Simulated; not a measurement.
# Vacuum-equivalent thickness of LiF (001) on Au(100): the thickest film from the thinner ones

Seen from outside, a film on a metal acts as a bare conductor whose surface lies some depth under the film's top atom. That depth, the vacuum-equivalent thickness, grows by 1/ε for each ångström of film, and with a second plate at a distance g over the top atom the capacitance per area is ε₀/(depth + g).

Set-up. Plane waves with PAW datasets (the program's set soft_2), LDA; the metal is strained to the film, film and upper metal layers are relaxed, then all atoms are held in weak fields of both signs. The metal's strain is −1.2 %. Thickness counts from the metal's top layer to the film's top atom, a unit is one layer or cell of the film, and a negative depth puts the surface over the top atom.

```tsv
run	film thickness (Å)	vacuum-equivalent thickness (Å)
2 units	4.68	0.97
3 units	6.59	1.87
5 units	10.43	?
```

Q: Estimate the withheld value from the rows shown.

Two rows fix a line: slope = (1.87 − 0.97) / (6.59 − 4.68) = 0.4712, intercept −1.2352. Read as 1/ε, the slope gives ε = 2.12, a value for these thin layers on the metal that need not be the bulk's; the intercept holds the interface and the free surface together. At 10.43 it gives 0.4712 × 10.43 + (−1.2352) = 3.68 Å, beyond the rows fitted. Rounding of the rows alone allows about ±0.037 Å there; two rows can't show whether the line holds.

The run itself gives 3.71 Å: a miss of +0.03 Å, or 0.8 % of the value. The added layers screen about alike. The thickest film's runs carry a warning of charge in the vacuum, or the film sits far off the metal, so its value is in doubt and may hold much of the miss.

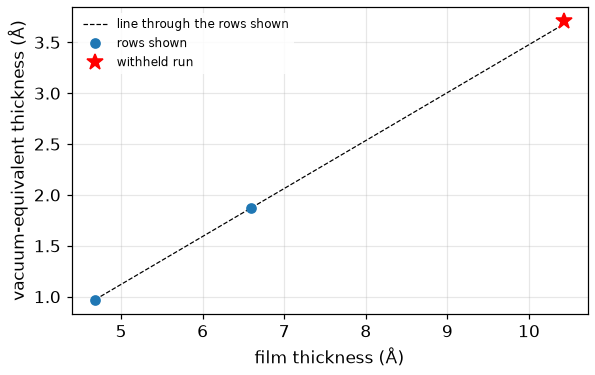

The fit and the withheld run.

**Limits.** Electronic screening alone; one registry and one strain. The thinnest film, one unit, is left out, and so are series whose thinner films have charge in the vacuum or float off the metal.

Measured cost of this study's runs, whether or not they are used above (LDA, k-mesh 12×12×1, cutoff 420 eV), all on 4 threads of Arm Neoverse V1, shared host:

| run | formula | atoms | runs | wall time |
| --- | --- | --- | --- | --- |
| relaxation of atoms | Au | 4 | 1 | 24 s |
| relaxation of atoms | LiAu4F | 6 | 3 | 26 to 45 s each |
| SCF | LiAu4F | 6 | 2 | 12 s each |
| relaxation of atoms and DOS | LiAu2F | 8 | 1 | 76 s |
| SCF | LiAu2F | 8 | 2 | 15 to 16 s each |
| relaxation of atoms | LiAu2F | 8 | 2 | 40 to 43 s each |
| relaxation of atoms | Li3Au4F3 | 10 | 3 | 47 to 98 s each |
| SCF | Li3Au4F3 | 10 | 2 | 21 to 23 s each |
| relaxation of atoms | Li5Au4F5 | 14 | 3 | 85 s to 2.6 min each |
| SCF | Li5Au4F5 | 14 | 2 | 39 to 40 s each |

[Logs are printed without paths, hosts, clocks, repeated set-up lines and the standing remarks that a program may print on its own settings, such as how far it seeks lower states.]
